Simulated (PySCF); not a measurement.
# TMS (C₄H₁₂Si): NMR shifts in solvents, part 2 of 2

PySCF 2.14.0. Atoms count from 0. The steps go on from the part before.

## 8. Nuclear shieldings: B3LYP/pcSseg-1 in dimethylsulfoxide

Job settings and geometry (Å):

```
{"job": {"kind": "nmr", "xc": "B3LYP", "basis": "pcSseg-1", "solvent": "dimethylsulfoxide", "pop": false}, "charge": 0, "multiplicity": 1}
C     -0.406572    -1.213421    -1.419378
Si    -0.001168    -0.000673    -0.001754
C      0.008130     1.785545    -0.675355
C     -1.319794    -0.154927     1.370252
C      1.716091    -0.415535     0.721562
H     -1.379676    -1.003559    -1.853159
H     -0.418731    -2.241638    -1.070248
H      0.327027    -1.147965    -2.217335
H      0.242457     2.501867     0.106393
H     -0.958122     2.057909    -1.089187
H      0.746490     1.907664    -1.462097
H     -2.312057     0.075313     0.994143
H     -1.350945    -1.160472     1.779082
H     -1.116988     0.525824     2.191677
H      1.746276    -1.426357     1.117085
H      2.493128    -0.336762    -0.032799
H      1.977455     0.259220     1.531210
```

With the program's defaults for keys left out, this is: GIAO B3LYP/pcSseg-1 NMR shielding, non-relativistic, IEF-PCM dimethylsulfoxide.

Log:

```text
coarse grid: 13408 points
cycle   1  E = -449.0407844716  dE =  5.005e-03  |g| = 6.628e-01  |ddm| = 3.449e+00
cycle   2  E = -449.0013898862  dE =  3.939e-02  |g| = 7.594e-01  |ddm| = 1.101e+00
cycle   3  E = -449.1530316307  dE = -1.516e-01  |g| = 1.047e-02  |ddm| = 6.189e-01
cycle   4  E = -449.1530584892  dE = -2.686e-05  |g| = 6.297e-03  |ddm| = 2.353e-02
cycle   5  E = -449.1530696823  dE = -1.119e-05  |g| = 3.376e-04  |ddm| = 8.399e-03
cycle   6  E = -449.1530696990  dE = -1.678e-08  |g| = 8.027e-05  |ddm| = 4.365e-04
final grid: 121224 points
cycle   7  E = -449.1894729797  dE = -2.604e-05  |g| = 6.850e-03  |ddm| = 1.789e-02
cycle   8  E = -449.1894686771  dE =  4.303e-06  |g| = 7.989e-03  |ddm| = 1.194e-02
cycle   9  E = -449.1894849699  dE = -1.629e-05  |g| = 2.556e-04  |ddm| = 6.237e-03
cycle  10  E = -449.1894849783  dE = -8.387e-09  |g| = 6.645e-05  |ddm| = 2.855e-04
cycle  11  E = -449.1894849792  dE = -9.630e-10  |g| = 1.529e-05  |ddm| = 9.925e-05
converged SCF energy = -449.1894849792

GIAO shielding tensors (ppm)
atom      isotropic    diamagn.    paramagn.     s11        s22        s33       span
  0 C      182.861     253.492     -70.632    179.464    179.550    189.568     10.103
  1 Si     334.207     880.569    -546.363    333.890    334.184    334.546      0.656
  2 C      182.827     253.507     -70.680    179.402    179.513    189.565     10.163
  3 C      182.829     253.492     -70.663    179.429    179.476    189.581     10.152
  4 C      182.829     253.500     -70.670    179.394    179.514    189.580     10.187
  5 H       31.805      31.740       0.065     27.708     29.316     38.392     10.684
  6 H       31.803      31.737       0.066     27.704     29.309     38.397     10.693
  7 H       31.806      31.745       0.061     27.711     29.319     38.388     10.677
  8 H       31.810      31.762       0.048     27.716     29.324     38.391     10.675
  9 H       31.808      31.752       0.056     27.717     29.314     38.392     10.675
 10 H       31.811      31.758       0.053     27.718     29.321     38.394     10.676
 11 H       31.810      31.750       0.060     27.714     29.314     38.402     10.688
 12 H       31.807      31.748       0.059     27.713     29.312     38.396     10.684
 13 H       31.808      31.759       0.049     27.718     29.325     38.380     10.662
 14 H       31.809      31.755       0.054     27.719     29.313     38.395     10.676
 15 H       31.810      31.755       0.055     27.715     29.317     38.398     10.683
 16 H       31.811      31.765       0.047     27.719     29.326     38.388     10.669
```

It took 11 s on 1 thread, shared host.

In short: δ C0 0.0, Si1 0.0, H5 0.00 ppm (means over like atoms).

## 9. Nuclear shieldings: mPW1PW91/pcSseg-1 in dimethylsulfoxide

The job, as its differences from that of step 8:

```diff
@@ -1,2 +1,2 @@
-{"job": {"kind": "nmr", "xc": "B3LYP", "basis": "pcSseg-1", "solvent": "dimethylsulfoxide", "pop": false}, "charge": 0, "multiplicity": 1}
+{"job": {"kind": "nmr", "xc": "mPW1PW91", "basis": "pcSseg-1", "solvent": "dimethylsulfoxide", "pop": false}, "charge": 0, "multiplicity": 1}
 C     -0.406572    -1.213421    -1.419378
```

With the program's defaults for keys left out, this is: GIAO mPW1PW91/pcSseg-1 NMR shielding, non-relativistic, IEF-PCM dimethylsulfoxide.

Log:

```text
coarse grid: 13408 points
cycle   1  E = -449.0210378211  dE =  5.247e-03  |g| = 5.739e-01  |ddm| = 3.421e+00
cycle   2  E = -449.0117840423  dE =  9.254e-03  |g| = 6.026e-01  |ddm| = 8.952e-01
cycle   3  E = -449.1057671189  dE = -9.398e-02  |g| = 7.256e-03  |ddm| = 4.720e-01
cycle   4  E = -449.1057830354  dE = -1.592e-05  |g| = 3.311e-03  |ddm| = 1.690e-02
cycle   5  E = -449.1057858256  dE = -2.790e-06  |g| = 3.570e-04  |ddm| = 4.564e-03
final grid: 121224 points
cycle   6  E = -449.1353239317  dE = -2.774e-05  |g| = 5.970e-03  |ddm| = 1.897e-02
cycle   7  E = -449.1353226891  dE =  1.243e-06  |g| = 6.449e-03  |ddm| = 9.641e-03
cycle   8  E = -449.1353331623  dE = -1.047e-05  |g| = 1.321e-04  |ddm| = 4.742e-03
cycle   9  E = -449.1353331641  dE = -1.810e-09  |g| = 5.121e-05  |ddm| = 1.477e-04
cycle  10  E = -449.1353331645  dE = -4.400e-10  |g| = 1.048e-05  |ddm| = 7.118e-05
converged SCF energy = -449.1353331645

GIAO shielding tensors (ppm)
atom      isotropic    diamagn.    paramagn.     s11        s22        s33       span
  0 C      187.027     255.133     -68.106    183.968    184.046    193.067      9.099
  1 Si     347.670     880.799    -533.128    347.352    347.648    348.011      0.659
  2 C      186.994     255.145     -68.151    183.908    184.013    193.061      9.153
  3 C      186.996     255.132     -68.135    183.932    183.979    193.078      9.146
  4 C      186.998     255.140     -68.142    183.901    184.015    193.078      9.178
  5 H       31.737      31.750      -0.013     27.447     29.141     38.622     11.175
  6 H       31.735      31.747      -0.012     27.443     29.134     38.627     11.184
  7 H       31.737      31.754      -0.017     27.450     29.144     38.617     11.168
  8 H       31.742      31.771      -0.029     27.455     29.149     38.621     11.166
  9 H       31.739      31.761      -0.022     27.456     29.140     38.622     11.166
 10 H       31.742      31.767      -0.025     27.457     29.147     38.624     11.167
 11 H       31.741      31.760      -0.019     27.453     29.139     38.632     11.179
 12 H       31.738      31.758      -0.019     27.451     29.137     38.626     11.175
 13 H       31.739      31.768      -0.029     27.457     29.151     38.609     11.153
 14 H       31.740      31.765      -0.025     27.458     29.139     38.625     11.167
 15 H       31.741      31.765      -0.023     27.453     29.143     38.628     11.175
 16 H       31.743      31.774      -0.031     27.458     29.152     38.618     11.160
```

Wall time 11 s (1 thread, shared host).

Key values: δ C0 0.0, Si1 0.0, H5 0.00 ppm (means over like atoms).

## 10. Nuclear shieldings: WP04/pcSseg-1 in dimethylsulfoxide

The job, as its differences from that of step 9:

```diff
@@ -1,2 +1,2 @@
-{"job": {"kind": "nmr", "xc": "mPW1PW91", "basis": "pcSseg-1", "solvent": "dimethylsulfoxide", "pop": false}, "charge": 0, "multiplicity": 1}
+{"job": {"kind": "nmr", "xc": "WP04", "basis": "pcSseg-1", "solvent": "dimethylsulfoxide", "pop": false}, "charge": 0, "multiplicity": 1}
 C     -0.406572    -1.213421    -1.419378
```

With the program's defaults for keys left out, this is: GIAO WP04/pcSseg-1 NMR shielding, non-relativistic, IEF-PCM dimethylsulfoxide.

Log:

```text
coarse grid: 13408 points
cycle   1  E = -456.5955403773  dE = -3.740e-02  |g| = 8.993e-01  |ddm| = 3.574e+00
cycle   2  E = -456.5064372040  dE =  8.910e-02  |g| = 1.036e+00  |ddm| = 1.462e+00
cycle   3  E = -456.7983993842  dE = -2.920e-01  |g| = 3.512e-02  |ddm| = 8.536e-01
cycle   4  E = -456.7985656237  dE = -1.662e-04  |g| = 4.935e-03  |ddm| = 2.400e-02
cycle   5  E = -456.7985690540  dE = -3.430e-06  |g| = 1.398e-03  |ddm| = 5.145e-03
final grid: 121224 points
cycle   6  E = -456.8407130839  dE = -4.761e-05  |g| = 9.531e-03  |ddm| = 2.652e-02
cycle   7  E = -456.8407038197  dE =  9.264e-06  |g| = 1.126e-02  |ddm| = 1.718e-02
cycle   8  E = -456.8407364913  dE = -3.267e-05  |g| = 5.524e-04  |ddm| = 8.851e-03
cycle   9  E = -456.8407365417  dE = -5.038e-08  |g| = 1.146e-04  |ddm| = 6.498e-04
cycle  10  E = -456.8407365450  dE = -3.270e-09  |g| = 2.455e-05  |ddm| = 1.712e-04
cycle  11  E = -456.8407365452  dE = -1.655e-10  |g| = 5.522e-06  |ddm| = 2.969e-05
converged SCF energy = -456.8407365452

GIAO shielding tensors (ppm)
atom      isotropic    diamagn.    paramagn.     s11        s22        s33       span
  0 C      175.957     255.850     -79.892    173.050    173.124    181.697      8.647
  1 Si     334.206     883.753    -549.547    333.907    334.185    334.527      0.621
  2 C      175.936     255.867     -79.930    173.009    173.103    181.698      8.689
  3 C      175.936     255.852     -79.916    173.029    173.066    181.714      8.685
  4 C      175.940     255.859     -79.919    173.000    173.107    181.713      8.713
  5 H       31.974      32.357      -0.383     28.070     29.591     38.259     10.189
  6 H       31.971      32.354      -0.383     28.066     29.585     38.264     10.197
  7 H       31.974      32.362      -0.388     28.073     29.594     38.255     10.182
  8 H       31.978      32.381      -0.403     28.077     29.599     38.259     10.181
  9 H       31.976      32.369      -0.393     28.079     29.590     38.260     10.182
 10 H       31.979      32.376      -0.396     28.080     29.596     38.262     10.182
 11 H       31.978      32.367      -0.389     28.077     29.590     38.269     10.192
 12 H       31.975      32.366      -0.391     28.075     29.587     38.264     10.190
 13 H       31.976      32.378      -0.402     28.079     29.600     38.249     10.170
 14 H       31.977      32.373      -0.396     28.080     29.589     38.263     10.183
 15 H       31.978      32.373      -0.395     28.077     29.593     38.266     10.189
 16 H       31.980      32.385      -0.405     28.081     29.601     38.257     10.176
```

Wall time 11 s (1 thread, shared host).

This run: δ C0 0.0, Si1 0.0, H5 0.00 ppm (means over like atoms).

## 11. Shielding tensors: B97-2/pcSseg-1 in dimethylsulfoxide

The job, as its differences from that of step 10:

```diff
@@ -1,2 +1,2 @@
-{"job": {"kind": "nmr", "xc": "WP04", "basis": "pcSseg-1", "solvent": "dimethylsulfoxide", "pop": false}, "charge": 0, "multiplicity": 1}
+{"job": {"kind": "nmr", "xc": "B97-2", "basis": "pcSseg-1", "solvent": "dimethylsulfoxide", "pop": false}, "charge": 0, "multiplicity": 1}
 C     -0.406572    -1.213421    -1.419378
```

Method: GIAO B97-2/pcSseg-1 NMR shielding, non-relativistic, IEF-PCM dimethylsulfoxide.

Log:

```text
coarse grid: 13408 points
cycle   1  E = -449.0053271449  dE = -1.828e-02  |g| = 5.789e-01  |ddm| = 3.435e+00
cycle   2  E = -448.9904973695  dE =  1.483e-02  |g| = 6.251e-01  |ddm| = 9.403e-01
cycle   3  E = -449.0933029314  dE = -1.028e-01  |g| = 7.262e-03  |ddm| = 5.021e-01
cycle   4  E = -449.0933158527  dE = -1.292e-05  |g| = 4.743e-03  |ddm| = 1.918e-02
cycle   5  E = -449.0933225554  dE = -6.703e-06  |g| = 4.596e-04  |ddm| = 6.545e-03
final grid: 121224 points
cycle   6  E = -449.1146494050  dE = -4.432e-05  |g| = 3.189e-03  |ddm| = 2.074e-02
cycle   7  E = -449.1146497983  dE = -3.933e-07  |g| = 1.721e-03  |ddm| = 3.466e-03
cycle   8  E = -449.1146502547  dE = -4.563e-07  |g| = 4.841e-04  |ddm| = 1.659e-03
cycle   9  E = -449.1146503166  dE = -6.195e-08  |g| = 6.719e-05  |ddm| = 4.745e-04
cycle  10  E = -449.1146503174  dE = -8.389e-10  |g| = 1.886e-05  |ddm| = 6.625e-05
converged SCF energy = -449.1146503174

GIAO shielding tensors (ppm)
atom      isotropic    diamagn.    paramagn.     s11        s22        s33       span
  0 C      187.131     254.896     -67.765    184.151    184.229    193.012      8.860
  1 Si     354.208     880.965    -526.757    353.899    354.185    354.540      0.641
  2 C      187.098     254.908     -67.810    184.093    184.195    193.007      8.913
  3 C      187.100     254.894     -67.794    184.116    184.161    193.023      8.907
  4 C      187.102     254.903     -67.801    184.085    184.197    193.023      8.938
  5 H       31.795      31.829      -0.034     27.558     29.225     38.601     11.043
  6 H       31.793      31.825      -0.033     27.554     29.218     38.606     11.053
  7 H       31.795      31.833      -0.038     27.561     29.228     38.597     11.036
  8 H       31.800      31.850      -0.050     27.566     29.233     38.600     11.034
  9 H       31.797      31.840      -0.043     27.567     29.224     38.601     11.035
 10 H       31.800      31.846      -0.045     27.568     29.230     38.603     11.035
 11 H       31.799      31.838      -0.039     27.564     29.223     38.611     11.047
 12 H       31.796      31.836      -0.040     27.562     29.221     38.605     11.043
 13 H       31.797      31.847      -0.050     27.568     29.235     38.589     11.021
 14 H       31.798      31.843      -0.045     27.568     29.223     38.604     11.036
 15 H       31.799      31.843      -0.044     27.564     29.227     38.607     11.043
 16 H       31.801      31.853      -0.052     27.569     29.236     38.597     11.028
```

Wall time 12 s (1 thread, shared host).

In short: δ C0 0.0, Si1 0.0, H5 0.00 ppm (means over like atoms).

## 12. Shielding tensors: BHandHLYP/pcSseg-1 in dimethylsulfoxide

The job, as its differences from that of step 11:

```diff
@@ -1,2 +1,2 @@
-{"job": {"kind": "nmr", "xc": "B97-2", "basis": "pcSseg-1", "solvent": "dimethylsulfoxide", "pop": false}, "charge": 0, "multiplicity": 1}
+{"job": {"kind": "nmr", "xc": "BHandHLYP", "basis": "pcSseg-1", "solvent": "dimethylsulfoxide", "pop": false}, "charge": 0, "multiplicity": 1}
 C     -0.406572    -1.213421    -1.419378
```

Method: GIAO BHandHLYP/pcSseg-1 NMR shielding, non-relativistic, IEF-PCM dimethylsulfoxide.

Log:

```text
coarse grid: 13408 points
cycle   1  E = -448.9716649116  dE =  9.608e-02  |g| = 4.294e-01  |ddm| = 3.353e+00
cycle   2  E = -448.9965454730  dE = -2.488e-02  |g| = 3.107e-01  |ddm| = 5.384e-01
cycle   3  E = -449.0205041041  dE = -2.396e-02  |g| = 2.246e-02  |ddm| = 2.358e-01
cycle   4  E = -449.0206707586  dE = -1.667e-04  |g| = 2.210e-03  |ddm| = 3.169e-02
cycle   5  E = -449.0206716603  dE = -9.017e-07  |g| = 6.235e-04  |ddm| = 3.208e-03
final grid: 121224 points
cycle   6  E = -449.0452757996  dE = -1.429e-05  |g| = 3.522e-03  |ddm| = 1.083e-02
cycle   7  E = -449.0452770174  dE = -1.218e-06  |g| = 2.786e-03  |ddm| = 5.177e-03
cycle   8  E = -449.0452789625  dE = -1.945e-06  |g| = 1.074e-04  |ddm| = 2.106e-03
cycle   9  E = -449.0452789647  dE = -2.278e-09  |g| = 4.259e-05  |ddm| = 1.418e-04
cycle  10  E = -449.0452789651  dE = -3.738e-10  |g| = 4.520e-06  |ddm| = 5.649e-05
converged SCF energy = -449.0452789651

GIAO shielding tensors (ppm)
atom      isotropic    diamagn.    paramagn.     s11        s22        s33       span
  0 C      187.527     254.426     -66.900    184.603    184.683    193.294      8.690
  1 Si     356.129     879.174    -523.045    355.820    356.101    356.465      0.645
  2 C      187.494     254.442     -66.948    184.544    184.647    193.290      8.746
  3 C      187.495     254.427     -66.932    184.567    184.613    193.306      8.739
  4 C      187.496     254.435     -66.940    184.535    184.647    193.305      8.770
  5 H       31.872      31.839       0.033     27.560     29.258     38.799     11.239
  6 H       31.870      31.835       0.035     27.555     29.250     38.804     11.248
  7 H       31.872      31.843       0.029     27.563     29.261     38.794     11.231
  8 H       31.877      31.861       0.016     27.568     29.266     38.797     11.229
  9 H       31.874      31.850       0.024     27.568     29.256     38.799     11.231
 10 H       31.878      31.856       0.021     27.570     29.263     38.800     11.231
 11 H       31.877      31.849       0.028     27.566     29.256     38.809     11.243
 12 H       31.873      31.847       0.027     27.564     29.253     38.803     11.239
 13 H       31.875      31.858       0.016     27.570     29.268     38.786     11.216
 14 H       31.876      31.854       0.021     27.570     29.255     38.802     11.231
 15 H       31.877      31.854       0.023     27.567     29.259     38.805     11.238
 16 H       31.878      31.864       0.014     27.571     29.269     38.794     11.223
```

Run time: 11 s. Hardware: 1 thread, shared host.

In short: δ C0 0.0, Si1 0.0, H5 0.00 ppm (means over like atoms).

## 13. Nuclear shieldings: CAM-B3LYP/pcSseg-1 in dimethylsulfoxide

The job, as its differences from that of step 12:

```diff
@@ -1,2 +1,2 @@
-{"job": {"kind": "nmr", "xc": "BHandHLYP", "basis": "pcSseg-1", "solvent": "dimethylsulfoxide", "pop": false}, "charge": 0, "multiplicity": 1}
+{"job": {"kind": "nmr", "xc": "CAM-B3LYP", "basis": "pcSseg-1", "solvent": "dimethylsulfoxide", "pop": false}, "charge": 0, "multiplicity": 1}
 C     -0.406572    -1.213421    -1.419378
```

Method: GIAO CAM-B3LYP/pcSseg-1 NMR shielding, non-relativistic, IEF-PCM dimethylsulfoxide.

Log:

```text
coarse grid: 13408 points
cycle   1  E = -448.9695603656  dE =  1.044e-01  |g| = 4.634e-01  |ddm| = 3.368e+00
cycle   2  E = -448.9888140653  dE = -1.925e-02  |g| = 3.805e-01  |ddm| = 5.773e-01
cycle   3  E = -449.0238692129  dE = -3.506e-02  |g| = 1.438e-02  |ddm| = 2.642e-01
cycle   4  E = -449.0239549558  dE = -8.574e-05  |g| = 1.564e-03  |ddm| = 3.079e-02
cycle   5  E = -449.0239555747  dE = -6.188e-07  |g| = 7.255e-04  |ddm| = 3.465e-03
final grid: 121224 points
cycle   6  E = -449.0621453564  dE = -2.334e-05  |g| = 4.493e-03  |ddm| = 1.242e-02
cycle   7  E = -449.0621468372  dE = -1.481e-06  |g| = 3.808e-03  |ddm| = 6.286e-03
cycle   8  E = -449.0621503647  dE = -3.528e-06  |g| = 1.673e-04  |ddm| = 2.684e-03
cycle   9  E = -449.0621503691  dE = -4.401e-09  |g| = 6.085e-05  |ddm| = 1.939e-04
cycle  10  E = -449.0621503698  dE = -7.068e-10  |g| = 4.973e-06  |ddm| = 7.611e-05
converged SCF energy = -449.0621503698

GIAO shielding tensors (ppm)
atom      isotropic    diamagn.    paramagn.     s11        s22        s33       span
  0 C      186.039     253.884     -67.845    182.782    182.864    192.470      9.688
  1 Si     340.640     880.073    -539.433    340.325    340.616    340.979      0.654
  2 C      186.004     253.898     -67.894    182.718    182.828    192.466      9.747
  3 C      186.006     253.883     -67.876    182.744    182.793    192.482      9.738
  4 C      186.006     253.892     -67.886    182.711    182.827    192.482      9.771
  5 H       31.753      31.662       0.091     27.526     29.189     38.544     11.018
  6 H       31.751      31.659       0.092     27.522     29.182     38.549     11.028
  7 H       31.753      31.667       0.086     27.529     29.192     38.539     11.011
  8 H       31.758      31.684       0.074     27.534     29.198     38.543     11.009
  9 H       31.756      31.674       0.082     27.535     29.188     38.544     11.010
 10 H       31.759      31.680       0.079     27.536     29.195     38.546     11.010
 11 H       31.758      31.672       0.086     27.532     29.187     38.554     11.022
 12 H       31.755      31.670       0.085     27.530     29.185     38.548     11.018
 13 H       31.756      31.682       0.074     27.536     29.199     38.532     10.996
 14 H       31.757      31.678       0.079     27.537     29.187     38.547     11.011
 15 H       31.758      31.677       0.081     27.533     29.191     38.550     11.018
 16 H       31.759      31.687       0.072     27.537     29.200     38.540     11.003
```

Run time: 15 s. Hardware: 1 thread, shared host.

In short: δ C0 0.0, Si1 0.0, H5 0.00 ppm (means over like atoms).

## 14. Side by side: NMR shifts

Isotropic shieldings (ppm), means over like atoms, with basis size and wall time:

| run | C0 | H5 | Si1 | functions | time |
| --- | --- | --- | --- | --- | --- |
| BLYP/pcSseg-1 in dimethylsulfoxide | 178.9 | 31.78 | 318.7 | 152 | 10 s |
| BP86/pcSseg-1 in dimethylsulfoxide | 183.3 | 31.68 | 329.6 | 152 | 10 s |
| OPBE/pcSseg-1 in dimethylsulfoxide | 188.4 | 31.64 | 356.3 | 152 | 10 s |
| KT2/pcSseg-1 in dimethylsulfoxide | 186.5 | 31.60 | 357.2 | 152 | 10 s |
| KT3/pcSseg-1 in dimethylsulfoxide | 185.5 | 31.74 | 361.4 | 152 | 10 s |
| B97-D/pcSseg-1 in dimethylsulfoxide | 182.7 | 31.83 | 342.9 | 152 | 10 s |
| B3LYP/pcSseg-1 in dimethylsulfoxide | 182.8 | 31.81 | 334.2 | 152 | 11 s |
| mPW1PW91/pcSseg-1 in dimethylsulfoxide | 187.0 | 31.74 | 347.7 | 152 | 11 s |
| WP04/pcSseg-1 in dimethylsulfoxide | 175.9 | 31.98 | 334.2 | 152 | 11 s |
| B97-2/pcSseg-1 in dimethylsulfoxide | 187.1 | 31.80 | 354.2 | 152 | 12 s |
| BHandHLYP/pcSseg-1 in dimethylsulfoxide | 187.5 | 31.87 | 356.1 | 152 | 11 s |
| CAM-B3LYP/pcSseg-1 in dimethylsulfoxide | 186.0 | 31.76 | 340.6 | 152 | 15 s |

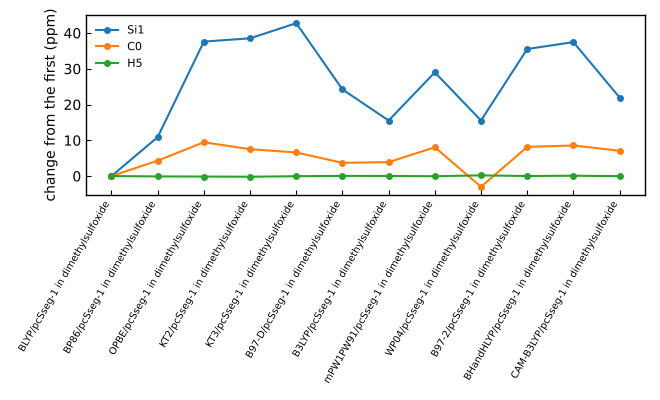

How the tabulated atoms move from run to run.

## 15. Summary of results

This closing draws on all 2 parts.

```
                                                                                     quantity                             value
shieldings of C, H, Si (BLYP/pcSseg-1, dimethylsulfoxide, a mean where the table joins atoms)  C0 178.9, H5 31.8, Si1 318.7 ppm
                                                                range of the shielding of Si1                318.7 to 361.4 ppm
```

In ppm, Si1 moves most: its shielding spreads over 42.8 ppm, from 318.7 (BLYP/pcSseg-1 in dimethylsulfoxide) to 361.4 (KT3/pcSseg-1 in dimethylsulfoxide).
